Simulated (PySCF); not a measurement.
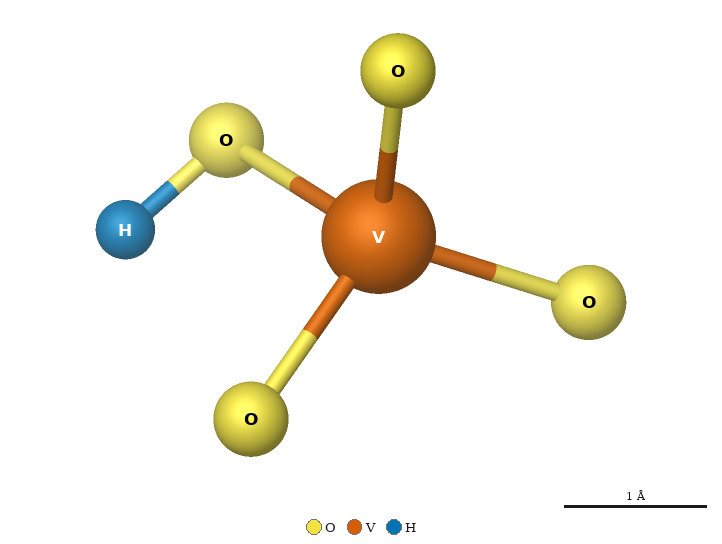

Ball-and-stick drawing of a structure. Every bond is drawn as one stick, whatever its order.

State: charge −2, singlet. Computed geometry: PBE0-D3(BJ)/def2-SVP optimisation. No frequency run is at hand to confirm it as a minimum.

What does the picture show?

Formula HO4V(2-). As SMILES it reads `[O]=[V]([O-])([O-])[OH]`.

More results for the same structure follow; atom numbers are the same in all pictures, views and colours differ.

### NMR shielding

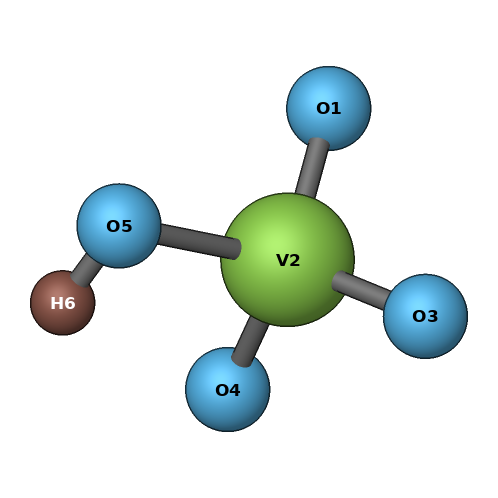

No frequency run is at hand to confirm it as a minimum. Level of theory: GIAO WP04/pcSseg-1 NMR shielding, non-relativistic, IEF-PCM chloroform (PySCF 2.14.0). Principal shieldings σ11 ≤ σ22 ≤ σ33, span Ω = σ33 − σ11, skew κ = 3(σiso − σ22)/Ω.

Give the shielding tensors of the V atoms.

```tsv
atom	σ11	σ22	σ33	σiso	Ω	κ
V2	−1733.4	−1709.6	−1688.4	−1710.5	45.1	−0.06
```

Shieldings and span in ppm.

### Charges

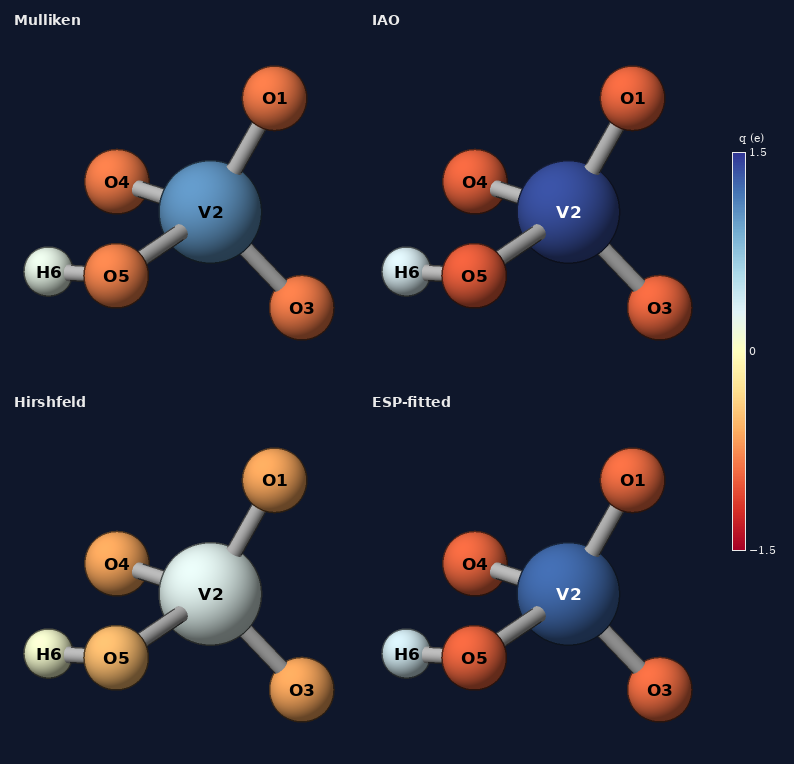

Atomic charges of one calculation by 4 schemes, on one colour scale. No frequency run is at hand to confirm it as a minimum. Computed with PBE0/pcSseg-1 in chloroform (IEF-PCM) (PySCF 2.14.0).

> On which atom do the schemes disagree most?

On V2 (from 0.26 to 1.37 e).

List the charges (e), one line for each set of equivalent atoms. Atoms whose distances differ by more than 0.02 Å in this geometry are listed apart.

```
atom  Mulliken    IAO  Hirshfeld  ESP-fitted
  O1     −0.82  −0.91      −0.62       −0.89
  V2      1.02   1.37       0.26        1.24
  O3     −0.82  −0.90      −0.62       −0.89
  O4     −0.82  −0.92      −0.61       −0.91
  O5     −0.77  −0.95      −0.50       −0.92
  H6      0.22   0.31       0.09        0.36
```

### Levels of theory compared

No frequency run is at hand to confirm it as a minimum. Program: PySCF 2.14.0.

At this fixed geometry, give HOMO energy (eV) at these levels: B3LYP/def2-SVPD in chloroform (IEF-PCM); B3LYP/def2-SVPD in dimethylsulfoxide (IEF-PCM); PBE0/pcSseg-1 in chloroform (IEF-PCM); PBE0/pcSseg-1 in dimethylsulfoxide (IEF-PCM); PBE0/pcSseg-1 in methanol (IEF-PCM); WP04/pcSseg-1 in chloroform (IEF-PCM); ωB97X-D/pcSseg-1 in chloroform (IEF-PCM).

```
                                         level  HOMO energy (eV)
       B3LYP/def2-SVPD in chloroform (IEF-PCM)             −4.08
B3LYP/def2-SVPD in dimethylsulfoxide (IEF-PCM)             −5.90
         PBE0/pcSseg-1 in chloroform (IEF-PCM)             −3.58
  PBE0/pcSseg-1 in dimethylsulfoxide (IEF-PCM)             −5.48
           PBE0/pcSseg-1 in methanol (IEF-PCM)             −5.39
         WP04/pcSseg-1 in chloroform (IEF-PCM)             −4.67
      ωB97X-D/pcSseg-1 in chloroform (IEF-PCM)             −5.51
```

Mulliken values depend strongly on the basis set and can even reverse the polarity of a bond.

Wall time of the runs with 6 atoms in the input: WP04/pcSseg-1 NMR shielding, 11 s; PBE0/pcSseg-1 NMR shielding (2 runs), 10 to 12 s each; wB97X-D/pcSseg-1 NMR shielding, 15 s; TDDFT B3LYP/def2-SVPD (2 runs), 16 s each. They ran on one thread (processor not recorded). The times give a sense of scale, and aren't a controlled comparison.
